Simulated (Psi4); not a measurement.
SnH$_{3}$OF: single-point calculation

SnH$_{3}$OF, SMILES [OH][SnH2][F], computed with CAM-B3LYP/def2-TZVPD, RKS, core potentials def2 (Psi4 1.11).

The geometry comes from this level: PBE0-D4/def2-TZVP.

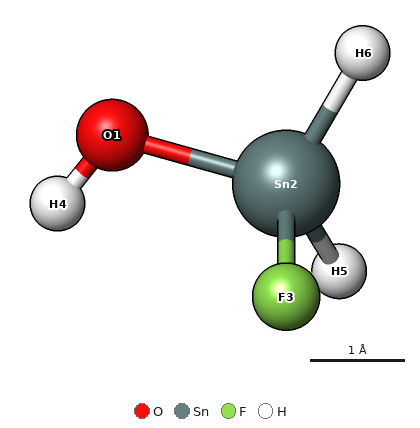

*The input geometry (ball-and-stick view, seen at a tilt; atoms are numbered from 1 in the order of the input). Sticks mark near contacts.*

Summary

```csv
quantity,value
outcome,converged
total energy,−391.228310 hartree
basis functions,163
HOMO,−10.52 eV
LUMO,0.02 eV
dipole moment,2.48 D
hardware,"1 thread of Intel Xeon @ 2.50GHz (Skylake/Cascade Lake), 16 GiB of memory available, shared host"
wall time,32 s
peak memory,1.1 GiB
```

Input (input.dat)
```
memory 1600 MB

molecule system {
  0 1
  O     -1.414400    -0.333000    -0.425000
  Sn     0.302300     0.255900     0.283700
  F      1.409100    -1.315100     0.302100
  H     -1.368600    -0.685700    -1.316700
  H      1.096100     1.317100    -0.782100
  H      0.017500     0.696700     1.891900
  units angstrom
  symmetry c1
}

set {
  basis def2-TZVPD
  puream true
  scf_type df
  dft_radial_points 99
  dft_spherical_points 590
}

energy("cam-b3lyp")
```

Launched with:
```bash
psi4 -i input.dat -o output.dat -n 1
```

Output
```
Psi4 1.11 release

   => Loading Basis Set <=

    Name: DEF2-TZVPD
    Role: ORBITAL
    Keyword: BASIS

    !!!  WARNING: ECP capability is in beta. Please check occupations closely.  !!!

         ---------------------------------------------------------
                                   SCF
                              RKS Reference
                        1 Threads,   1525 MiB Core
         ---------------------------------------------------------

  ==> Geometry <==

    Molecular point group: c1
    Full point group: C1

    Geometry (in Angstrom), charge = 0, multiplicity = 1:

       Center              X                  Y                   Z               Mass
    ------------   -----------------  -----------------  -----------------  -----------------
         O           -1.668561210645    -0.343830611353    -0.632380464821    15.994914619570
         SN           0.048138789355     0.245069388647     0.076319535179   119.902201630000
         F            1.154938789355    -1.325930611353     0.094719535179    18.998403162730
         H           -1.622761210645    -0.696530611353    -1.524080464821     1.007825032230
         H            0.841938789355     1.306269388647    -0.989480464821     1.007825032230
         H           -0.236661210645     0.685869388647     1.684519535179     1.007825032230

  Running in c1 symmetry.

  Rotational constants: A =      0.35940  B =      0.18687  C =      0.13243 [cm^-1]
  Rotational constants: A =  10774.39361  B =   5602.13538  C =   3970.25676 [MHz]
  Nuclear repulsion =  145.590402924990826

  Charge       = 0
  Multiplicity = 1
  Electrons    = 42
  Nalpha       = 21
  Nbeta        = 21

  ==> Algorithm <==

  SCF Algorithm Type is DF.
  DIIS enabled.
  MOM disabled.
  Fractional occupation disabled.
  Guess Type is SAD.
  Energy threshold   = 1.00e-06
  Density threshold  = 1.00e-06
  Integral threshold = 1.00e-12

  ==> Primary Basis <==

  Basis Set: DEF2-TZVPD
    Blend: DEF2-TZVPD
    Number of shells: 61
    Number of basis functions: 163
    Number of Cartesian functions: 185
    Spherical Harmonics?: true
    Max angular momentum: 3

  Core potential: DEF2-TZVPD
    Number of shells: 4
    Number of ECP primitives: 18
    Number of ECP core electrons: 28
    Max angular momentum: 3

  ==> DFT Potential <==

   => LibXC <=

    Version 7.1.2

   => Composite Functional: CAM-B3LYP <=

    CAM-B3LYP Hyb-GGA Exchange-Correlation Functional

    Deriv               =              1
    GGA                 =           TRUE
    Meta                =          FALSE

    Exchange Hybrid     =           TRUE
    MP2 Hybrid          =          FALSE

   => Exchange Functionals <=

    0.3500         Becke 88 [omega = 0.3300]
    0.4600   Short-range recipe for B88 functional - erf [omega = 0.3300]

   => Exact (HF) Exchange <=

    0.4600            HF,LR [omega = 0.3300]
    0.1900               HF

   => Correlation Functionals <=

    0.1900   Vosko, Wilk & Nusair (VWN5)
    0.8100   Lee, Yang & Parr

   => LibXC Density Thresholds  <==

    XC_HYB_GGA_XC_CAM_B3LYP:  1.00E-14

   => Molecular Quadrature <=

    Radial Scheme          =       TREUTLER
    Pruning Scheme         =           NONE
    Nuclear Scheme         =       TREUTLER

    Blocking Scheme        =         OCTREE
    BS radius alpha        =              1
    Pruning alpha          =              1
    Radial Points          =             99
    Spherical Points       =            590
    Total Points           =         338111
    Total Blocks           =           2501
    Max Points             =            256
    Max Functions          =            160
    Weights Tolerance      =       1.00E-15

   => Loading Basis Set <=

    Name: (DEF2-TZVPD AUX)
    Role: JKFIT
    Keyword: DF_BASIS_SCF

  ==> Integral Setup <==

  DFHelper Memory: AOs need 0.258 GiB; user supplied 0.258 GiB.
  SCF_SUBTYPE=INCORE selected. In-core MEM_DF algorithm will be used.
  Using in-core AOs.

  ==> MemDFJK: Density-Fitted J/K Matrices <==

    J tasked:                   Yes
    K tasked:                   Yes
    wK tasked:                  Yes
    Omega:                3.300E-01
    Memory [MiB]:               263
    Algorithm:                 Core
    Schwarz Cutoff:           1E-12
    Mask sparsity (%):       1.3625
    Fitting Condition:        1E-10

   => Auxiliary Basis Set <=

  Basis Set: (DEF2-TZVPD AUX)
    Blend: DEF2-UNIVERSAL-JKFIT
    Number of shells: 114
    Number of basis functions: 426
    Number of Cartesian functions: 555
    Spherical Harmonics?: true
    Max angular momentum: 5

  Cached 50.0% of DFT collocation blocks in 0.612 [GiB].

  Minimum eigenvalue in the overlap matrix is 3.5360491980E-04.
  Reciprocal condition number of the overlap matrix is 4.5390674834E-05.
    Using symmetric orthogonalization.

  ==> Pre-Iterations <==

  SCF Guess: Superposition of Atomic Densities via on-the-fly atomic UHF (no occupation information).

   -------------------------
    Irrep   Nso     Nmo
   -------------------------
     A        163     163
   -------------------------
    Total     163     163
   -------------------------

  ==> Iterations <==

                           Total Energy        Delta E     RMS |[F,P]|

   @DF-RKS iter SAD:  -389.33201916336020   -3.89332e+02   0.00000e+00
   @DF-RKS iter   1:  -390.87174655307678   -1.53973e+00   6.14608e-03 DIIS/ADIIS
   @DF-RKS iter   2:  -390.52329905990223    3.48447e-01   8.68369e-03 DIIS/ADIIS
   @DF-RKS iter   3:  -391.21776303469784   -6.94464e-01   1.09837e-03 DIIS/ADIIS
   @DF-RKS iter   4:  -391.22780518852062   -1.00422e-02   2.57275e-04 DIIS/ADIIS
   @DF-RKS iter   5:  -391.22818031294793   -3.75124e-04   1.28340e-04 DIIS/ADIIS
   @DF-RKS iter   6:  -391.22830022080279   -1.19908e-04   3.09719e-05 DIIS
   @DF-RKS iter   7:  -391.22830982555604   -9.60475e-06   4.84698e-06 DIIS
   @DF-RKS iter   8:  -391.22831017547946   -3.49923e-07   1.02622e-06 DIIS
   @DF-RKS iter   9:  -391.22831020223703   -2.67576e-08   3.00645e-07 DIIS
  Energy and wave function converged.

  ==> Post-Iterations <==

   Electrons on quadrature grid:
      Ntotal   =   41.9999995483 ; deviation = -4.517e-07

    Orbital Energies [Eh]
    ---------------------

    Doubly Occupied:

       1A    -24.707338     2A    -19.204489     3A     -5.210779
       4A     -3.554993     5A     -3.553140     6A     -3.551642
       7A     -1.225789     8A     -1.152416     9A     -1.134458
      10A     -1.131665    11A     -1.130567    12A     -1.115739
      13A     -1.043997    14A     -0.626392    15A     -0.537477
      16A     -0.476026    17A     -0.473152    18A     -0.458247
      19A     -0.420729    20A     -0.406599    21A     -0.386572

    Virtual:

      22A      0.000807    23A      0.007632    24A      0.015774
      25A      0.038303    26A      0.074698    27A      0.076290
      28A      0.086343    29A      0.089496    30A      0.105824
      31A      0.112955    32A      0.125900    33A      0.142161
      34A      0.144826    35A      0.160897    36A      0.170109
      37A      0.180151    38A      0.199862    39A      0.202969
      40A      0.207410    41A      0.221138    42A      0.244010
      43A      0.250699    44A      0.271723    45A      0.282295
      46A      0.294256    47A      0.310301    48A      0.321925
      49A      0.332469    50A      0.345144    51A      0.352236
      52A      0.372322    53A      0.406469    54A      0.412564
      55A      0.418357    56A      0.432427    57A      0.444327
      58A      0.456504    59A      0.486258    60A      0.533124
      61A      0.553990    62A      0.569014    63A      0.583218
      64A      0.596996    65A      0.658286    66A      0.669590
      67A      0.672605    68A      0.708620    69A      0.728248
      70A      0.736870    71A      0.777766    72A      0.793232
      73A      0.819348    74A      0.835261    75A      0.861278
      76A      0.892078    77A      0.919211    78A      0.960414
      79A      1.019150    80A      1.034539    81A      1.041529
      82A      1.045416    83A      1.072788    84A      1.101254
      85A      1.129150    86A      1.162814    87A      1.182777
      88A      1.194321    89A      1.249443    90A      1.270400
      91A      1.280032    92A      1.334199    93A      1.348833
      94A      1.535246    95A      1.658249    96A      1.728634
      97A      1.754925    98A      1.801415    99A      1.834848
     100A      1.851907   101A      1.890248   102A      1.926311
     103A      2.107571   104A      2.201549   105A      2.218997
     106A      2.322945   107A      2.336664   108A      2.345334
     109A      2.351215   110A      2.382407   111A      2.403673
     112A      2.461951   113A      2.480325   114A      2.515837
     115A      2.535502   116A      2.560413   117A      2.578743
     118A      2.617946   119A      2.671838   120A      2.783440
     121A      2.834167   122A      2.892374   123A      2.936913
     124A      2.967129   125A      3.094900   126A      3.400107
     127A      3.497692   128A      3.525742   129A      3.798651
     130A      3.912966   131A      3.998026   132A      4.273446
     133A      5.205611   134A      5.241934   135A      5.307687
     136A      5.371340   137A      5.507692   138A      5.525022
     139A      6.302944   140A      6.530707   141A      6.559521
     142A      6.577728   143A      6.832548   144A      6.979844
     145A      6.983836   146A      6.984773   147A      6.986670
     148A      7.038954   149A      7.043362   150A      7.111135
     151A      7.117495   152A      8.566140   153A      8.568391
     154A      8.620898   155A      8.635297   156A      8.840222
     157A     36.754469   158A     37.066351   159A     37.098805
     160A     37.105249   161A     43.720084   162A     57.099897
     163A    112.902407

    Final Occupation by Irrep:
              A
    DOCC [    21 ]
    NA   [    21 ]
    NB   [    21 ]

  @DF-RKS Final Energy:  -391.22831020223703

   => Energetics <=

    Nuclear Repulsion Energy =            145.5904029249908262
    One-Electron Energy =                -911.7643347090104271
    Two-Electron Energy =                 402.8906085824582419
    DFT Exchange-Correlation Energy =     -27.9449870006756704
    Empirical Dispersion Energy =           0.0000000000000000
    VV10 Nonlocal Energy =                  0.0000000000000000
    Total Energy =                       -391.2283102022370258

Computation Completed

Properties will be evaluated at   0.000000,   0.000000,   0.000000 [a0]

Properties computed using the SCF density matrix

 Multipole Moments:

 ------------------------------------------------------------------------------------
     Multipole            Electronic (a.u.)      Nuclear  (a.u.)        Total (a.u.)
 ------------------------------------------------------------------------------------

 L = 1.  Multiply by 2.5417464519 to convert [e a0] to [Debye]
 Dipole X            :          5.5112643           -5.5037722            0.0074920
 Dipole Y            :         16.0608456          -15.1119238            0.9489218
 Dipole Z            :          6.1095821           -6.3430160           -0.2334339
 Magnitude           :                                                    0.9772411

 ------------------------------------------------------------------------------------

	total time  =         30 seconds =       0.50 minutes

    Psi4 run time: 0:00:29.81
```

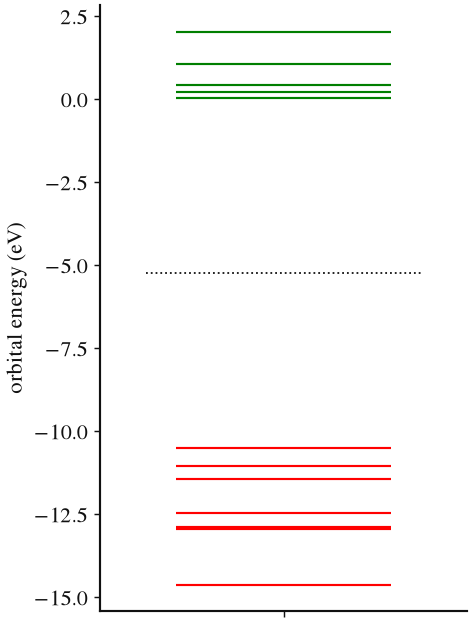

*Orbital energies near the frontier; the dotted line parts filled from empty levels, and levels within 0.02 eV of each other stand side by side.*

Highest filled −10.52 eV, lowest empty 0.02 eV, 10.54 eV apart.
